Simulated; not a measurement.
A series of calculations on CH₆FPSeSi

Part 1: Relaxation

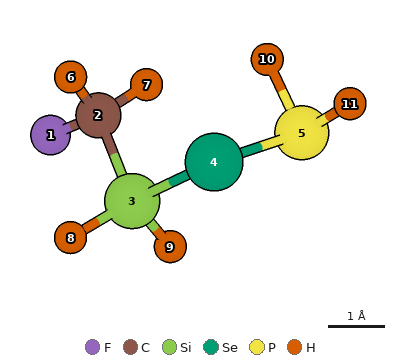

This is the input geometry for a relaxation of CH₆FPSeSi. Style: ball-and-stick. Shown at a tilt.

The run was meant to prepare an end point of a later path (hydrogen shift) calculation, from a guessed geometry; whether the relaxed structure still is that end point isn't judged here.

These are results of an electronic-structure code, RKS PBE-D4/def2-SVP, not measurements.

The input:
```yaml
crystal:
  periodic: [false, false, false]
  atoms:
    - { symbol: F, position_ang: [-1.4719, 2.2801, 0.1367] }
    - { symbol: C, position_ang: [-0.5539, 1.3875, 0.4295] }
    - { symbol: Si, position_ang: [-1.2344, -0.3202, 0.0553] }
    - { symbol: Se, position_ang: [0.4186, -1.8761, 0.6725] }
    - { symbol: P, position_ang: [1.6941, -1.3035, -1.0933] }
    - { symbol: H, position_ang: [-0.2893, 1.4823, 1.5045] }
    - { symbol: H, position_ang: [0.3795, 1.585, -0.1801] }
    - { symbol: H, position_ang: [-2.3951, -0.522, 0.8348] }
    - { symbol: H, position_ang: [-1.4956, -0.4288, -1.3233] }
    - { symbol: H, position_ang: [2.2596, -0.1498, -0.3601] }
    - { symbol: H, position_ang: [2.7538, -2.1916, -0.656] }
basis:
  gaussian: { orbitals: def2-SVP }
hamiltonian:
  xc: pbe
  dispersion: d4
relax:
  f_tol: 0.02
  max_steps: 50
```

Run as
```bash
dft run input.yaml --threads 2 --pin off --max-ram 3072MiB --backend cpu --events-out ev --progress --plain --runs-dir out
```

### What does the optimiser find from here?

The largest move after the best rigid fit is that of H10, 1.18 Å. By element the largest moves are H 1.18 Å, P 0.48 Å, F 0.32 Å, Se 0.21 Å, C 0.19 Å, Si 0.06 Å. Some distances before and after: Si3–H8 1.413 → 1.503 Å, F1–C2 1.313 → 1.395 Å, Se4–P5 2.252 → 2.313 Å, Si3–Se4 2.352 → 2.306 Å. Bond angles that change, for instance: Se4–P5–H11 91.2° → 96.4°, Se4–P5–H10 91.5° → 95.8°, Se4–Si3–H8 109.8° → 105.5°. Among other motions, groups turn about Se4–P5 by about 55°. The energy falls by 0.508 eV in 14 accepted moves (15 points after the start). Largest force component: 2.5 eV/Å at the start, 0.0079 eV/Å at the end. The line search rejected the trial step at point 11 of the run, counted from 0.

Final geometry:

```xyz
11

F    -1.7357    2.3453   -0.0243
C    -0.7003    1.5114    0.3996
Si   -1.2018   -0.3094    0.1029
Se    0.4923   -1.7191    0.7824
P     1.9529   -0.9822   -0.8523
H    -0.4945    1.6854    1.4804
H     0.2303    1.7562   -0.1624
H    -2.3867   -0.6644    0.9561
H    -1.5338   -0.5053   -1.3497
H     3.1033   -0.8862    0.0114
H     2.3395   -2.2888   -1.3235
```

The end point in the same view:

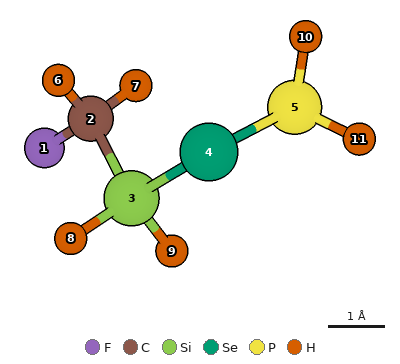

Part 2: Relaxation

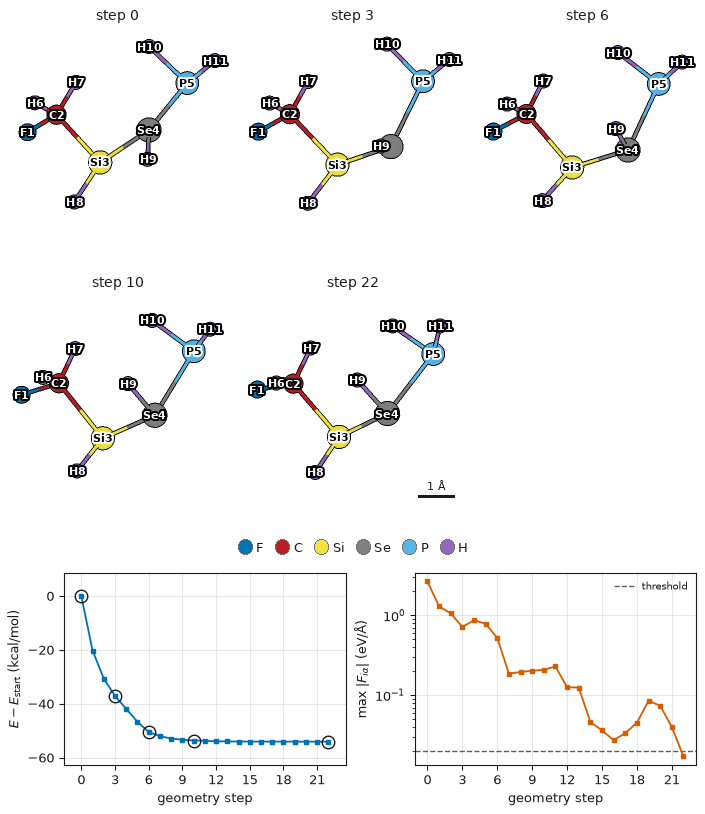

Frames of a relaxation of CH₆FPSeSi, marked on the history of the run. The picture is a ball-and-stick view, seen at a tilt.

The run was meant to prepare an end point of a later path (hydrogen shift) calculation, from a guessed geometry; whether the relaxed structure still is that end point isn't judged here.

These are results of an electronic-structure code, RKS PBE-D4/def2-SVP, not measurements.

Input
```yaml
crystal:
  periodic: [false, false, false]
  atoms:
    - { symbol: F, position_ang: [-1.4719, 2.2801, 0.1367] }
    - { symbol: C, position_ang: [-0.5539, 1.3875, 0.4295] }
    - { symbol: Si, position_ang: [-1.2344, -0.3202, 0.0553] }
    - { symbol: Se, position_ang: [0.4186, -1.8761, 0.6725] }
    - { symbol: P, position_ang: [1.6941, -1.3035, -1.0933] }
    - { symbol: H, position_ang: [-0.2893, 1.4823, 1.5045] }
    - { symbol: H, position_ang: [0.3795, 1.585, -0.1801] }
    - { symbol: H, position_ang: [-2.3951, -0.522, 0.8348] }
    - { symbol: H, position_ang: [-0.08253, -2.89142, 1.70153] }
    - { symbol: H, position_ang: [2.2596, -0.1498, -0.3601] }
    - { symbol: H, position_ang: [2.7538, -2.1916, -0.656] }
basis:
  gaussian: { orbitals: def2-SVP }
hamiltonian:
  xc: pbe
  dispersion: d4
relax:
  f_tol: 0.02
  max_steps: 50
```

Launched with:
```bash
dft run input.yaml --threads 2 --pin off --max-ram 3072MiB --backend cpu --events-out ev --progress --plain --runs-dir out
```

Q: What happens along the run?

A: After 22 geometry steps the energy has fallen by 54.0 kcal/mol. The largest force component goes from 2.7 to 0.017 eV/Å. H9 moves most after the best rigid fit: 1.63 Å. Largest moves by element: H 1.63 Å, Si 0.58 Å, Se 0.53 Å, P 0.38 Å, F 0.36 Å, C 0.25 Å. Among the contacts that change: Si3–H8 1.413 → 1.546 Å, Si3–Se4 2.352 → 2.477 Å, C2–Si3 1.876 → 1.977 Å, Se4–P5 2.252 → 2.341 Å. Among the angles between lasting bonds that change: P5–Se4–H9 151.8° → 96.4°, Se4–Si3–H8 109.8° → 84.2°, C2–Si3–Se4 107.1° → 92.5°. From step 0 to 3: Se4 moves most (0.52 Å), energy −37.1 kcal/mol. From step 3 to 6: H9 moves most (0.58 Å), energy −13.4 kcal/mol. From step 6 to 10: H9 moves most (0.77 Å), energy −3.21 kcal/mol. From step 10 to 22: H10 moves most (0.36 Å), energy −0.41 kcal/mol.

```json
{"step": "0", "E − E(0), kcal/mol": "0.00", "largest force component, eV/Å": "2.6684"}
{"step": "1", "E − E(0), kcal/mol": "-20.22", "largest force component, eV/Å": "1.2972"}
{"step": "2", "E − E(0), kcal/mol": "-30.62", "largest force component, eV/Å": "1.0641"}
{"step": "3", "E − E(0), kcal/mol": "-37.07", "largest force component, eV/Å": "0.7182"}
{"step": "4", "E − E(0), kcal/mol": "-41.87", "largest force component, eV/Å": "0.8726"}
{"step": "5", "E − E(0), kcal/mol": "-46.67", "largest force component, eV/Å": "0.7878"}
{"step": "6", "E − E(0), kcal/mol": "-50.43", "largest force component, eV/Å": "0.5215"}
{"step": "7", "E − E(0), kcal/mol": "-52.01", "largest force component, eV/Å": "0.1869"}
{"step": "8", "E − E(0), kcal/mol": "-52.87", "largest force component, eV/Å": "0.1955"}
{"step": "9", "E − E(0), kcal/mol": "-53.33", "largest force component, eV/Å": "0.2028"}
{"step": "10", "E − E(0), kcal/mol": "-53.64", "largest force component, eV/Å": "0.2082"}
{"step": "11", "E − E(0), kcal/mol": "-53.72", "largest force component, eV/Å": "0.2298"}
{"step": "12", "E − E(0), kcal/mol": "-53.90", "largest force component, eV/Å": "0.1258"}
{"step": "13", "E − E(0), kcal/mol": "-53.94", "largest force component, eV/Å": "0.1250"}
{"step": "14", "E − E(0), kcal/mol": "-54.00", "largest force component, eV/Å": "0.0462"}
{"step": "15", "E − E(0), kcal/mol": "-54.01", "largest force component, eV/Å": "0.0362"}
{"step": "16", "E − E(0), kcal/mol": "-54.01", "largest force component, eV/Å": "0.0273"}
{"step": "17", "E − E(0), kcal/mol": "-54.02", "largest force component, eV/Å": "0.0335"}
{"step": "18", "E − E(0), kcal/mol": "-54.03", "largest force component, eV/Å": "0.0453"}
{"step": "19", "E − E(0), kcal/mol": "-54.03", "largest force component, eV/Å": "0.0849"}
{"step": "20", "E − E(0), kcal/mol": "-54.04", "largest force component, eV/Å": "0.0740"}
{"step": "21", "E − E(0), kcal/mol": "-54.04", "largest force component, eV/Å": "0.0399"}
{"step": "22", "E − E(0), kcal/mol": "-54.04", "largest force component, eV/Å": "0.0172"}
```

Part 3: Path

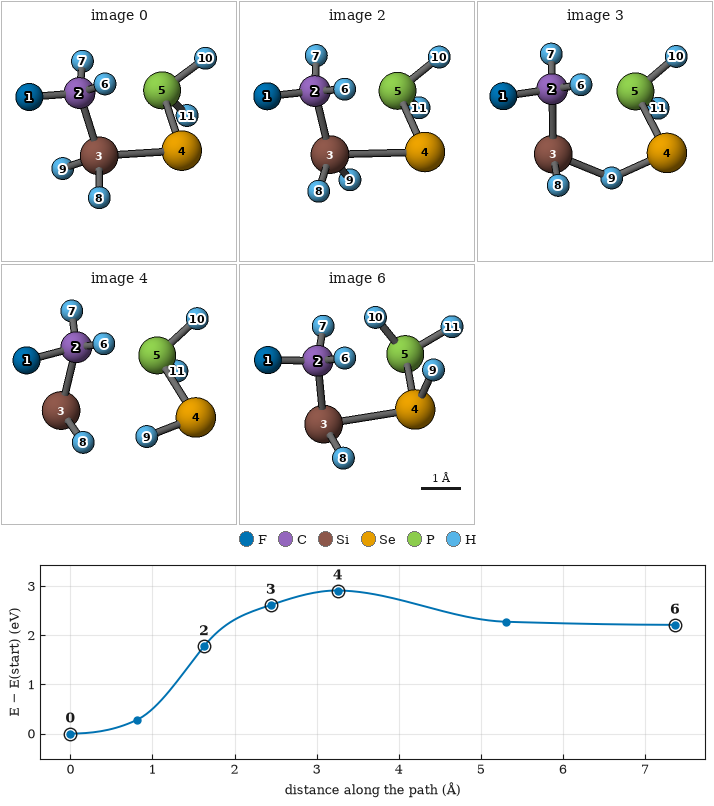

NEB run on CH6FPSeSi. Images are numbered from 0 (start) to 6 (end). A ball-and-stick model, seen from a free direction.

Computed with RKS PBE-D4/def2-SVP. Set-up: 5 movable images; climbing image; force threshold 0.05 eV/Å; iteration limit 60; starting path through a guess of the saddle point.

Read off the barrier and say what moves.

Answer. A hydrogen atom shifts from one atom to another. Breaking: Si3–H9 (1.50 → 2.36 at the top → 3.26 Å). Forming: Se4–H9 (3.18 → 1.50 at the top → 1.51 Å). The highest point, image 4, lies 2.91 eV above the start and 0.70 eV above the end; the end is at +2.21 eV relative to the start. The band converged in 53 iterations. The largest component of the band force went from 160 to 0.04 eV/Å. The climbing image converged on the top of the path. Its vibrational analysis gives 2 imaginary modes over 30i cm⁻¹, so it isn't confirmed as a transition state.

The run took 8.3 min on 2 threads of Intel(R) Xeon(R) Platinum 8375C CPU @ 2.90GHz (Ice Lake), on a shared host, peak memory 0.2 GiB.
